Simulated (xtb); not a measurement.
**C2H10SeSi2 (SMILES C[SiH2][SiH2][Se]C) at GFN1-xTB**

What is the vertical singlet–triplet gap of C2H10SeSi2 at GFN1-xTB? 

The results are computed with xtb 6.7.1.

10 further runs of the same task are left out: 10 set aside as unsound or not needed.

## (1) Starting point

C2H10SeSi2 has 15 atoms, charge 0, and is taken as a singlet. As SMILES, `C[SiH2][SiH2][Se]C`. The shape comes from GFN2-xTB, which is rough for such elements, and wasn't checked as a minimum. This is one conformer, not always the lowest.

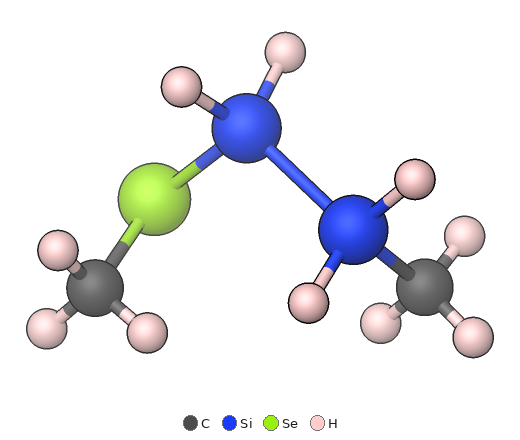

Viewed from a chosen angle; carbon dark grey, silicon blue, selenium green, hydrogen pink.

## (2) Energy and forces at GFN1-xTB

The input, struc.tmol:

```
$coord
     -0.689145323129     -3.616633446354      2.630158614777  c
      1.897511796259     -1.245783050398      1.870998938731  si
      1.828366717359     -0.267018301410     -2.421759617753  si
     -2.075505099938      1.131568003426     -3.735988548385  se
     -2.213795257738      4.163803645739     -1.623444816405  c
     -0.389207992628     -5.381051831656      1.622821206784  h
     -0.762712361160     -4.050344489217      4.635422594662  h
     -2.535199877014     -2.902789402776      2.078925504223  h
      4.360750902448     -2.317673502809      2.559010426184  h
      1.524460961997      0.994676242958      3.478664541995  h
      2.221921080074     -2.383114718504     -4.156074665889  h
      3.591405602590      1.740910192311     -3.168692765772  h
     -2.128304047860      3.628689899029      0.358462148580  h
     -3.990742527246      5.112332776734     -2.021799083476  h
     -0.639785676753      5.392390188403     -2.106723375517  h
$end
```

Run with:

```bash
$ xtb struc.tmol --gfn 1 -c 0 --uhf 0 --json --grad | tee xtb.out
```

What it wrote:

```text
* xtb version 6.7.1
[...]
          :  # basis functions                  58          :
[...]
          :  # electrons                        32          :
[...]
          :  Hamiltonian                  GFN1-xTB          :
[...]
          :  net charge                          0          :
          :  unpaired electrons                  0          :
[...]
   *** convergence criteria satisfied after 10 iterations ***
[...]
         ::                     SUMMARY                     ::
         :::::::::::::::::::::::::::::::::::::::::::::::::::::
         :: total energy             -16.697687600487 Eh    ::
         :: gradient norm              0.038442689580 Eh/a0 ::
         :: HOMO-LUMO gap              3.939283037776 eV    ::
         ::.................................................::
         :: SCC energy               -16.858880983970 Eh    ::
         :: -> electrostatic           0.005007776974 Eh    ::
         :: repulsion energy           0.167854070013 Eh    ::
         :: dispersion energy         -0.006660686530 Eh    ::
         :: halogen bond corr.         0.000000000000 Eh    ::
         :: add. restraining           0.000000000000 Eh    ::
         :: total charge              -0.000000000000 e     ::
         :::::::::::::::::::::::::::::::::::::::::::::::::::::
[...]
        16        2.0000           -0.3923863             -10.6774 (HOMO)
        17                         -0.2476204              -6.7381 (LUMO)
[...]
     #   Z sym  total        # sym  WBO       # sym  WBO       # sym  WBO
 ---------------------------------------------------------------------------
     1   6 c    3.952 --     2 si   1.066     7 h    0.935     8 h    0.934
                             6 h    0.934
     2  14 si   4.230 --     1 c    1.066     3 si   0.997     9 h    0.916
                            10 h    0.910
     3  14 si   4.324 --     4 se   1.276     2 si   0.997    12 h    0.915
                            11 h    0.914
     4  34 se   2.289 --     3 si   1.276     5 c    0.923
     5   6 c    3.991 --    15 h    1.000    14 h    0.999    13 h    0.997
                             4 se   0.923
     6   1 h    0.997 --     1 c    0.934
     7   1 h    0.996 --     1 c    0.935
     8   1 h    0.999 --     1 c    0.934
     9   1 h    0.989 --     2 si   0.916
[...]
          | TOTAL ENERGY              -16.697687600487 Eh   |
          | GRADIENT NORM               0.038442689580 Eh/α |
          | HOMO-LUMO GAP               3.939283037776 eV   |
           -------------------------------------------------
[...]
```

Standard error:

```text
normal termination of xtb
```

It took 0.042 s on 1 thread of Intel Xeon Platinum 8488C (Sapphire Rapids), shared host.

## (3) The triplet

The input, input.xyz:

```xyz
15

C     -0.36468    -1.91384     1.39182
Si     1.00412    -0.65924     0.99009
Si     0.96753    -0.14130    -1.28154
Se    -1.09831     0.59880    -1.97700
C     -1.17149     2.20339    -0.85909
H     -0.20596    -2.84753     0.85876
H     -0.40361    -2.14335     2.45296
H     -1.34157    -1.53609     1.10012
H      2.30761    -1.22646     1.35417
H      0.80671     0.52636     1.84083
H      1.17579    -1.26109    -2.19930
H      1.90049     0.92125    -1.67680
H     -1.12625     1.92022     0.18969
H     -2.11181     2.70533    -1.06989
H     -0.33856     2.85353    -1.11483
```

Run with:

```bash
$ xtb input.xyz --json --grad --uhf 2 --gfn 1 > xtb.out 2> xtb.err
```

What it wrote:

```text
* xtb version 6.7.1
[...]
          :  # basis functions                  58          :
[...]
          :  # electrons                        32          :
[...]
          :  Hamiltonian                  GFN1-xTB          :
[...]
          :  net charge                          0          :
          :  unpaired electrons                  2          :
[...]
   *** convergence criteria satisfied after 14 iterations ***
[...]
         ::                     SUMMARY                     ::
         :::::::::::::::::::::::::::::::::::::::::::::::::::::
         :: total energy             -16.546311299407 Eh    ::
         :: gradient norm              0.035390479999 Eh/a0 ::
         :: HOMO-LUMO gap              0.188321051140 eV    ::
         ::.................................................::
         :: SCC energy               -16.707504682894 Eh    ::
         :: -> electrostatic           0.003668350520 Eh    ::
         :: repulsion energy           0.167854070017 Eh    ::
         :: dispersion energy         -0.006660686530 Eh    ::
         :: halogen bond corr.         0.000000000000 Eh    ::
         :: add. restraining           0.000000000000 Eh    ::
         :: total charge               0.000000000000 e     ::
         :::::::::::::::::::::::::::::::::::::::::::::::::::::
[...]
        17        0.9745           -0.2385366              -6.4909 (HOMO)
        18        0.0255           -0.2316160              -6.3026 (LUMO)
[...]
     #   Z sym  total        # sym  WBO       # sym  WBO       # sym  WBO
 ---------------------------------------------------------------------------
     1   6 C    3.953 --     2 Si   1.029     8 H    0.940     6 H    0.940
                             7 H    0.936
     2  14 Si   4.343 --     1 C    1.029     3 Si   1.006    10 H    0.897
                             9 H    0.890     4 Se   0.232
     3  14 Si   4.331 --     4 Se   1.281     2 Si   1.006    11 H    0.899
                            12 H    0.887
     4  34 Se   2.553 --     3 Si   1.281     5 C    0.886     2 Si   0.232
     5   6 C    3.979 --    14 H    0.995    15 H    0.990    13 H    0.975
                             4 Se   0.886
     6   1 H    0.998 --     1 C    0.940
     7   1 H    0.997 --     1 C    0.936
     8   1 H    1.004 --     1 C    0.940
     9   1 H    0.989 --     2 Si   0.890
[...]
          | TOTAL ENERGY              -16.546311299407 Eh   |
          | GRADIENT NORM               0.035390479999 Eh/α |
          | HOMO-LUMO GAP               0.188321051140 eV   |
           -------------------------------------------------
[...]
```

Standard error:

```text
normal termination of xtb
```

Wall time 0.046 s (1 thread of Intel Xeon Platinum 8488C (Sapphire Rapids), shared host).

## (4) What came out

At GFN1-xTB:

| quantity | value |
| --- | --- |
| singlet: total energy | -16.69769 Eh |
| singlet: dipole moment | 1.25 D |
| singlet: HOMO energy | -10.68 eV |
| singlet: LUMO energy | -6.74 eV |
| singlet: HOMO–LUMO gap | 3.94 eV |
| singlet: dispersion energy | -17.49 kJ/mol |
| singlet: largest force on an atom | 1.409 eV/Å |
| triplet: total energy | -16.54631 Eh |
| triplet: dipole moment | 1.34 D |
| triplet: HOMO energy (partly filled) | -6.49 eV |
| triplet: LUMO energy | -6.30 eV |
| triplet: dispersion energy | -17.49 kJ/mol |
| triplet: largest force on an atom | 0.994 eV/Å |
| vertical energy of the triplet above the singlet | 4.119 eV |

What this shows: The method runs without spin polarisation, so open shells lack the exchange term that lowers high spin: such gaps come out too high and can have the wrong sign. The largest force (singlet) is 1.41 eV/Å: the shape isn't a stationary point for this species at this level. At this shape the triplet lies 4.12 eV (397 kJ/mol) above the singlet. Mulliken charges (singlet) run from -0.20 on C1 to +0.15 on Si2. Mulliken charges (triplet) run from -0.19 on C1 to +0.18 on Si2.
